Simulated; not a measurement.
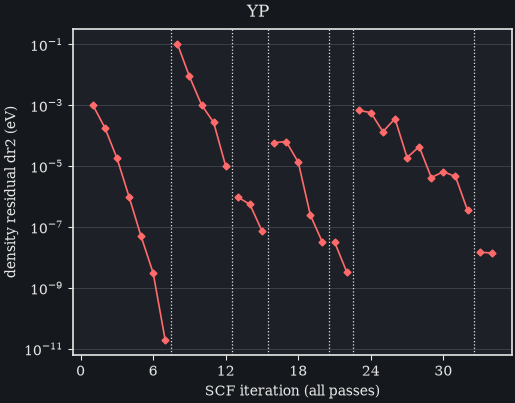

The plot shows the SCF iterations of a calculation: density residual dr2. The run starts with a semilocal functional; after that each stretch between dotted lines is one SCF of the hybrid functional between two exact rebuilds of the exchange operator by the outer loop. The starting density is a sum of atomic densities corrected by a trained network. The program stopped passes 2 and 6 early, since the exchange operator was about to change.

YP (2 atoms in the cell), run with an electronic-structure code.

```
crystal:
  lattice:
    - [3.4760620265, 0.0, 0.0]
    - [0.0, 3.4760620265, 0.0]
    - [0.0, 0.0, 3.4760620265]
  atoms:
    - { symbol: "Y", position: [0.0, 0.0, 0.0] }
    - { symbol: P, position: [0.5, 0.5, 0.5] }
kpoints:
  mp_grid: { grid: [4, 4, 4] }
hamiltonian:
  xc: hse06
scf:
  occupations: { method: fermi_dirac, width: 0.02 }
gw:
  n_empty_bands: 60
  ecut_chi: 80
  qp_bands: [v1, c1]
  qp_kpoints: band_edges
  screening: { model: godby_needs }
```

Command:
```bash
dft run input.yaml --threads 4 --pin off --max-ram 3686MiB --backend cpu --events-out ev --progress --plain --runs-dir out
```

Question: How did this run end?

Answer: It ended with an error after 34 iterations in all. There are 7 passes, of 7, 5, 3, 5, 2, 10 and 2 iterations.

Question: Read the residual at the first and at the last step drawn.

Answer: It starts near 10⁻³ and ends near 10⁻⁸ eV.

Question: What lies behind the failure?

Answer: The program's message: G₀W₀ refused: G₀W₀ requires an insulating spectrum, but band 7 at k-index 0 (both counted from 0) has fractional occupation f = 0.1742138 (expected 0 or 2). The pass judges the occupations at the input's 0.02 eV smearing even where the SCF narrowed it. If the crystal has a gap, the smearing's tails reach a band edge, so set scf.occupations.method: fixed, or a narrower scf.occupations.width. For a metal, which is not supported, drop the gw: section.

The run behind this (2 atoms in its input) lasted 7.2 s of wall time on 4 threads of Arm Neoverse V1. The host was shared, and the program was a development build.
